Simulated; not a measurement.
**Li, Li15 defect cell: relaxing cell and atoms, relaxing the atoms and phonons**

Aim: for Li, Li15 defect cell, 3 runs in a chain (relaxing cell and atoms, relaxing the atoms and phonons).

Program: an electronic-structure code. Level of theory: DFT PBE, scalar-relativistic, plane waves, PAW. These are calculated values, not measurements.

## (1) The system as given

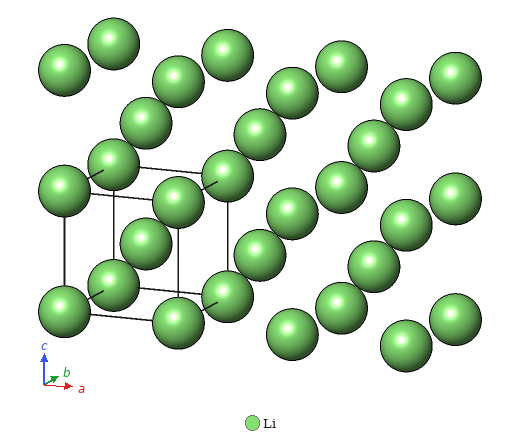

Start, viewed slightly off an axis; lithium green. 3×1×2 cells are drawn. Atoms on the faces are drawn again on the opposite ones.

Structure file:

```cif
data_structure
_symmetry_space_group_name_H-M 'P 1'
_symmetry_Int_Tables_number 1
_cell_length_a 3.4500
_cell_length_b 3.4500
_cell_length_c 3.4500
_cell_angle_alpha 90.000
_cell_angle_beta 90.000
_cell_angle_gamma 90.000
_cell_volume 41.06
loop_
_atom_site_label
_atom_site_type_symbol
_atom_site_fract_x
_atom_site_fract_y
_atom_site_fract_z
_atom_site_occupancy
Li1 Li 0.00000 0.00000 0.00000 1
Li2 Li 0.50000 0.50000 0.50000 1
```

## (2) Relaxing cell and atoms: Li, no spin

File input.yaml:

```yaml
crystal:
  lattice:
    - [3.45, 0.0, 0.0]
    - [0.0, 3.45, 0.0]
    - [0.0, 0.0, 3.45]
  atoms:
    - { symbol: Li, position: [0.0, 0.0, 0.0] }
    - { symbol: Li, position: [0.5, 0.5, 0.5] }
scf:
  occupations: { method: methfessel_paxton, width: 0.1 }
output:
  forces: true
  stress: true
  eigenvalues: true
hamiltonian:
  xc: pbe
kpoints:
  mp_grid: { grid: [20, 20, 20] }
relax:
  f_tol: 0.005
  cell: { stress_tol: 0.02 }
```

Launch:

```console
dft run input.yaml --threads 4 --pin off --max-ram 14336MiB --backend cpu --events-out ev --progress --plain --runs-dir out
```

Standard output, shortened:

```text
Warning: RAYON_NUM_THREADS=4 ignored (pool sized by the plan → 4); use --threads N
[...]
Pseudopotentials: kind: paw
Pseudopotential: Li, paw, valence charge 3, recommended cutoff 420 eV (normal), Li.paw
Functional definition: PBE
[...]
Crystal: 2 atoms, lattice volume = 41.064 Å³
Basis set: ecut = 420 eV, 799 PW (Γ), exchange–correlation on 48×48×48 points (8 copies of the dense FFT grid, shifted against one another)
Bands: 7, of which v1, the nominal top of the filled ones, is band 3 counted from 1 (2 counted from 0)
Symmetry: 96 space group operations
Space group: Im-3m (ITA 229), of the structure as read, at distance tolerance 3.5e-5 Å
k-points: 286 of 8000
[...]
SCF iter   1: F=—  HF=-409.372176 eV  |F-HF|=—  |Δ(HF+E_count)|=         —  Δρ=1.42e-4  dr2=6.41e-6  ethr=1.77e-3  ⟨swp⟩=4.0  Hψ=13847  notcnv=0
[...]
relax step   1: F+E_penalty+E_count = -409.37211267 eV  Δ(F+E_penalty+E_count) = +0.000e0 eV  max|allowed force component| = 2.769e-30 eV/Å  Δτ_max = 0.0000 Å  P = -0.186 GPa  Ω = 41.064 Å³  (3 SCF iters, dr2 threshold 1.00e-7 eV, accepted)
[...]
relax step   3: F+E_penalty+E_count = -409.37244424 eV  Δ(F+E_penalty+E_count) = -7.611e-5 eV  max|allowed force component| = 1.627e-30 eV/Å  Δτ_max = 0.0000 Å  P = +0.001 GPa  Ω = 40.500 Å³  energy of the carried Pulay correction = +3.828e-6 eV  (3 SCF iters, dr2 threshold 2.00e-8 eV, accepted)
[...]
SCF converged after 4 iterations
Stability not checked: this state was not tested for a lower state beside it, because cold or Methfessel-Paxton smearing, or corrected tetrahedra, fill the levels in a way that the test cannot read (fill_not_monotonic; see scf.lower_state_search)
Free energy (F): -409.372440 eV
[...]
E sigma→0 (E₀):  -409.372321 eV
Entropy (-TS):   -0.000477 eV (-0.239 meV/atom)
Fermi energy:    1.045117 eV
[...]
--- Forces (eV/Å), atoms counted from 1 ---
  atom   1  Li    -0.00000000     0.00000000     0.00000000
  atom   2  Li    -0.00000000    -0.00000000    -0.00000000
[...]
--- Stress (GPa, compression-positive) ---
        0.001622      -0.000000       0.000000
        0.000000       0.001622       0.000000
        0.000000       0.000000       0.001622
  P = ⅓ Tr σ = 0.0016 GPa (0.016 kbar)
--- Band table (eV; the first three rows and the last of 286) ---
  k-point 0: bands = ["-45.4867", "-45.4540", "-2.5489", "6.5521", "6.5521", "6.5521", "8.8052"]
[...]
--- Relaxed structure (3 steps of the walk, 3 accepted, 1 SCFs on fresh bases) ---
  F+E_penalty+E_count = -409.37243992 eV   max|allowed force component| = 1.563e-30 eV/Å   (the final SCF, on the basis selected at the relaxed cell)
  cell:  # Å, volume = 40.5003 Å³
    - [3.434149890315471, 9.388908478887775e-34, 8.024708101613482e-35]
    - [6.82100188637146e-34, 3.434149890315471, 2.728400754548584e-34]
    - [6.098778157226247e-34, 2.5679065925163143e-34, 3.4341498903154704]
  atoms:
    - { symbol: Li, position: [0.0, 0.0, 0.0] }
    - { symbol: Li, position: [0.49999999999999994, 0.49999999999999994, 0.5] }
```

It took 5.5 s on 4 threads of Arm Neoverse V1, shared host; peak memory 0.4 GiB.

Relaxation path:

```
step  E - E(step 1) (eV/cell)  largest force component (eV/Å)  pressure (GPa)  volume (Å³)
   1                   0.0000                          0.0000           -0.19        41.06
   2                  -0.0003                          0.0000           -0.09        40.77
   3                  -0.0003                          0.0000            0.00        40.50
   4                  -0.0003                          0.0000            0.00        40.50
```

Step 1 is the start. Step 4 repeats the geometry before it on a plane-wave basis chosen anew for that cell, so its energy need not be comparable with the rows above.

|  | before | after | change |
| --- | --- | --- | --- |
| a (Å) | 3.450 | 3.434 | -0.5 % |
| b (Å) | 3.450 | 3.434 | -0.5 % |
| c (Å) | 3.450 | 3.434 | -0.5 % |
| volume (Å³/atom) | 20.53 | 20.25 | -1.4 % |
| shortest distance (Å) | 2.988 | 2.974 | -0.5 % |
| space group (0.01 Å) | Im-3m | Im-3m | same |

The run keeps the 96 symmetry operations of the start, so it could not have lowered the symmetry.

## (3) Relaxing the atoms: Li15 defect cell

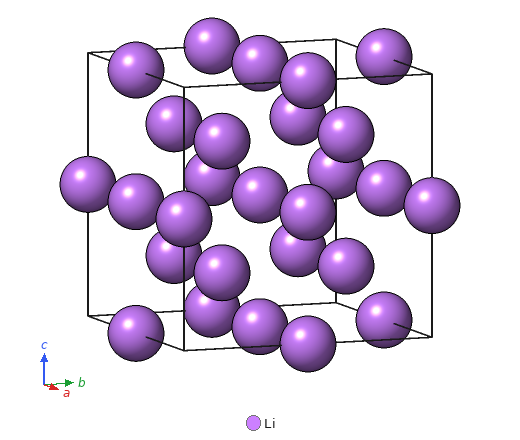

The structure of this step (lithium purple).

It takes the final geometry of step 2: a supercell is built; 1 atom is removed.

File input.yaml:

```yaml
crystal:
  lattice:
    - [6.8682997806, 0.0, 0.0]
    - [0.0, 6.8682997806, 0.0]
    - [0.0, 0.0, 6.8682997806]
  atoms:
    - { symbol: Li, position: [0.0, 0.0, 0.5] }
    - { symbol: Li, position: [0.0, 0.5, 0.0] }
    - { symbol: Li, position: [0.0, 0.5, 0.5] }
    - { symbol: Li, position: [0.5, 0.0, 0.0] }
    - { symbol: Li, position: [0.5, 0.0, 0.5] }
    - { symbol: Li, position: [0.5, 0.5, 0.0] }
    - { symbol: Li, position: [0.5, 0.5, 0.5] }
    - { symbol: Li, position: [0.25, 0.25, 0.25] }
    - { symbol: Li, position: [0.25, 0.25, 0.75] }
    - { symbol: Li, position: [0.25, 0.75, 0.25] }
    - { symbol: Li, position: [0.25, 0.75, 0.75] }
    - { symbol: Li, position: [0.75, 0.25, 0.25] }
    - { symbol: Li, position: [0.75, 0.25, 0.75] }
    - { symbol: Li, position: [0.75, 0.75, 0.25] }
    - { symbol: Li, position: [0.75, 0.75, 0.75] }
scf:
  occupations: { method: methfessel_paxton, width: 0.1 }
output:
  forces: true
  stress: false
  eigenvalues: true
hamiltonian:
  xc: pbe
kpoints:
  mp_grid: { grid: [8, 8, 8] }
relax:
  f_tol: 0.002
  adjacent_minimum: "off"
```

Launch:

```console
dft run input.yaml --threads 4 --pin off --max-ram 14336MiB --backend cpu --events-out ev --progress --plain --runs-dir out
```

Standard output, shortened:

```text
Warning: RAYON_NUM_THREADS=4 ignored (pool sized by the plan → 4); use --threads N
[...]
Pseudopotentials: kind: paw
Pseudopotential: Li, paw, valence charge 3, recommended cutoff 420 eV (normal), Li.paw
Functional definition: PBE
[...]
Crystal: 15 atoms, lattice volume = 324.002 Å³
Basis set: ecut = 420 eV, 6355 PW (Γ), exchange–correlation on 96×96×96 points (8 copies of the dense FFT grid, shifted against one another)
Bands: 38, of which v1, the nominal top of the filled ones, is band 23 counted from 1 (22 counted from 0)
Symmetry: 48 space group operations
Space group: Pm-3m (ITA 221), of the structure as read, at distance tolerance 6.9e-5 Å
k-points: 35 of 512
[...]
SCF iter   1: F=—  HF=-3069.695556 eV  |F-HF|=—  |Δ(HF+E_count)|=         —  Δρ=3.92e-4  dr2=1.12e-3  ethr=1.77e-3  ⟨swp⟩=10.4  Hψ=7992  notcnv=0  defer=22
[...]
    - { symbol: Li, position: [1.0102782530702338e-19, 0.5, 0.5] }
    - { symbol: Li, position: [0.5, -3.3675941769007735e-19, -1.6837970884503872e-19] }
    - { symbol: Li, position: [0.5, -3.3675941769007735e-19, 0.5] }
    - { symbol: Li, position: [0.5, 0.5, -1.6837970884503868e-19] }
    - { symbol: Li, position: [0.5, 0.5, 0.5] }
    - { symbol: Li, position: [0.24039479335952021, 0.24039479335952021, 0.24039479335952021] }
    - { symbol: Li, position: [0.24039479335952021, 0.24039479335952021, 0.7596052066404797] }
    - { symbol: Li, position: [0.24039479335952021, 0.7596052066404797, 0.24039479335952021] }
    - { symbol: Li, position: [0.24039479335952021, 0.7596052066404797, 0.7596052066404797] }
    - { symbol: Li, position: [0.7596052066404797, 0.24039479335952021, 0.24039479335952021] }
    - { symbol: Li, position: [0.7596052066404797, 0.24039479335952021, 0.7596052066404797] }
    - { symbol: Li, position: [0.7596052066404797, 0.7596052066404797, 0.24039479335952021] }
    - { symbol: Li, position: [0.7596052066404797, 0.7596052066404797, 0.7596052066404797] }
```

It took 26 s on 4 threads of Arm Neoverse V1, shared host; peak memory 0.83 GiB.

Relaxation path:

```
step  energy from step 1 (eV/cell)  largest force component (eV/Å)
   1                        0.0000                          0.0472
   2                       -0.0324                          0.0165
   3                       -0.0370                          0.0004
   4                       -0.0370                          0.0004
```

Step 1 is the start.

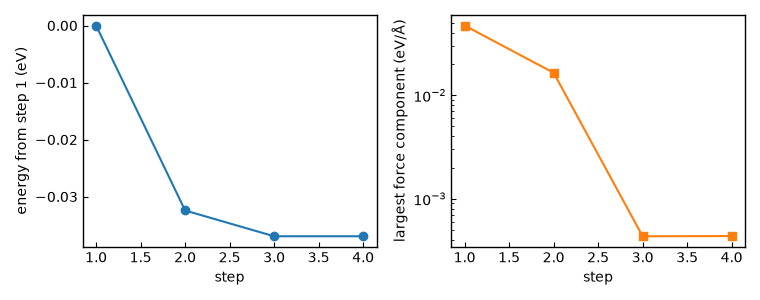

Energy and largest force along the relaxation.

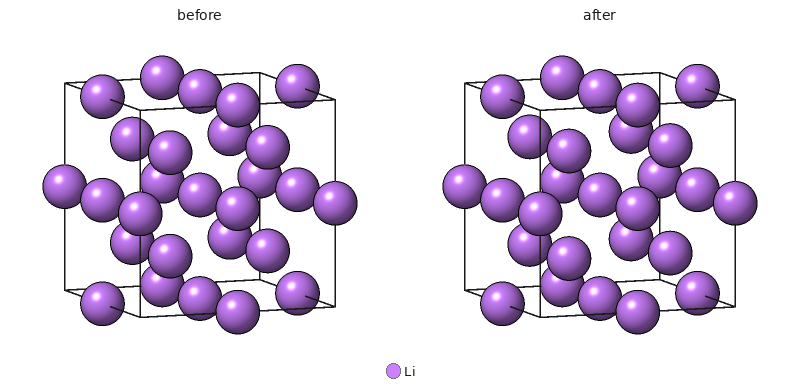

Before and after, at one scale. The change is too small to see at this scale.

## (4) Phonons

It takes the final geometry of step 3.

File input.yaml:

```yaml
crystal:
  lattice:
    - [6.8682997806, 0.0, 0.0]
    - [0.0, 6.8682997806, 0.0]
    - [0.0, 0.0, 6.8682997806]
  atoms:
    - { symbol: Li, position: [0.0, 0.0, 0.5] }
    - { symbol: Li, position: [0.0, 0.5, 0.0] }
    - { symbol: Li, position: [0.0, 0.5, 0.5] }
    - { symbol: Li, position: [0.5, 0.0, 0.0] }
    - { symbol: Li, position: [0.5, 0.0, 0.5] }
    - { symbol: Li, position: [0.5, 0.5, 0.0] }
    - { symbol: Li, position: [0.5, 0.5, 0.5] }
    - { symbol: Li, position: [0.2403947934, 0.2403947934, 0.2403947934] }
    - { symbol: Li, position: [0.2403947934, 0.2403947934, 0.7596052066] }
    - { symbol: Li, position: [0.2403947934, 0.7596052066, 0.2403947934] }
    - { symbol: Li, position: [0.2403947934, 0.7596052066, 0.7596052066] }
    - { symbol: Li, position: [0.7596052066, 0.2403947934, 0.2403947934] }
    - { symbol: Li, position: [0.7596052066, 0.2403947934, 0.7596052066] }
    - { symbol: Li, position: [0.7596052066, 0.7596052066, 0.2403947934] }
    - { symbol: Li, position: [0.7596052066, 0.7596052066, 0.7596052066] }
scf:
  occupations: { method: methfessel_paxton, width: 0.1 }
output:
  forces: true
  stress: false
  eigenvalues: true
hamiltonian:
  xc: pbe
kpoints:
  mp_grid: { grid: [8, 8, 8] }
phonons:
  supercell: [1, 1, 1]
  temperatures: { t_max: 400, t_step: 50 }
  interpolated_qmesh: [1, 1, 1]
```

Launch:

```console
dft run input.yaml --threads 4 --pin off --max-ram 14336MiB --backend cpu --events-out ev --progress --plain --runs-dir out
```

Standard output, shortened:

```text
Warning: RAYON_NUM_THREADS=4 ignored (pool sized by the plan → 4); use --threads N
[...]
Pseudopotentials: kind: paw
Pseudopotential: Li, paw, valence charge 3, recommended cutoff 420 eV (normal), Li.paw
Functional definition: PBE
[...]
Crystal: 15 atoms, lattice volume = 324.002 Å³
Basis set: ecut = 420 eV, 6355 PW (Γ), exchange–correlation on 96×96×96 points (8 copies of the dense FFT grid, shifted against one another)
Bands: 38, of which v1, the nominal top of the filled ones, is band 23 counted from 1 (22 counted from 0)
Symmetry: 48 space group operations
k-points: 35 of 512
[...]
SCF iter   1: F=—  HF=-3069.733259 eV  |F-HF|=—  |Δ(HF+E_count)|=         —  Δρ=4.68e-4  dr2=2.49e-3  ethr=1.77e-3  ⟨swp⟩=10.6  Hψ=8024  notcnv=0  defer=21
[...]
Symmetry: 6 space group operations
[...]
  atom   7  Li     0.00000000     0.00000000     0.00000000
  atom   8  Li     0.00044166     0.00044166     0.00044166
[...]
--- Band table (eV; the first three rows and the last of 35) ---
[...]
--- Phonons: 5 displaced members + reference (amplitude 0.0025 Å, Σ member SCF iterations 35) ---
  symmetry images taken by strict's conditions (phonons.symmetry_images: auto; settled by no image being taken that strict refuses)
  ASR residual: 2.274e-4 → 0.000e0 eV/Å²; symmetrization residual: 1.121e-4 eV/Å²
  largest component of a force at the reference: 4.4e-4 eV/Å
  ASR residual per site (eV/Å²): 2.27e-4 2.27e-4 1.69e-4 2.27e-4 1.69e-4 1.69e-4 7.82e-5 4.42e-5 4.42e-5 4.42e-5 4.42e-5 4.42e-5 4.42e-5 4.42e-5 4.42e-5
  Γ frequencies (cm⁻¹): 0.00 0.00 0.00 54.10 54.10 54.10 77.83 77.83 77.83 110.57 160.90 160.90 160.90 171.54 185.64 185.64 185.64 199.76 199.76 215.75 215.75 215.75 226.64 226.64 226.64 228.67 228.67 231.20 231.20 231.20 257.12 257.12 257.12 261.62 261.62 261.62 282.41 282.41 282.41 [...]
  density of states and harmonic sums: on the 1×1×1 q-mesh (no non-analytic term)
[...]
```

Wall time 2.2 min (4 threads of Arm Neoverse V1, shared host); peak memory 1.7 GiB.

Optical levels at the zone centre, without the three acoustic modes (i: imaginary):

| cm⁻¹ | meV | modes |
| --- | --- | --- |
| 54 | 6.7 | 3 |
| 78 | 9.6 | 3 |
| 111 | 13.7 | 1 |
| 161 | 19.9 | 3 |
| 172 | 21.3 | 1 |
| 186 | 23.0 | 3 |
| 200 | 24.8 | 2 |
| 216 | 26.7 | 3 |
| 227 | 28.1 | 3 |
| 229 | 28.4 | 2 |
| 231 | 28.7 | 3 |
| 257 | 31.9 | 3 |
| 262 | 32.4 | 3 |
| 282 | 35.0 | 3 |
| 326 | 40.4 | 3 |
| 332 | 41.1 | 3 |

## (5) The runs side by side

```
step            system    k mesh  energy (eV)  gap on the mesh (eV)   time
   2                Li  20×20×20     -409.372                  0.00  5.5 s
   3  Li15 defect cell     8×8×8    -3069.733                  0.00   26 s
```

Totals of different systems or levels have different zeros; only balanced differences at one level mean anything.

| quantity | value |
| --- | --- |
| relaxed cell, step 2 | a = 3.434 Å, b = 3.434 Å, c = 3.434 Å, α = 90.00°, β = 90.00°, γ = 90.00° |
| optical modes at Γ | 54 to 332 cm⁻¹ |

In words: All optical modes at Γ are real, so no distortion that keeps the cell lowers the energy to second order; that says nothing of other wave vectors.
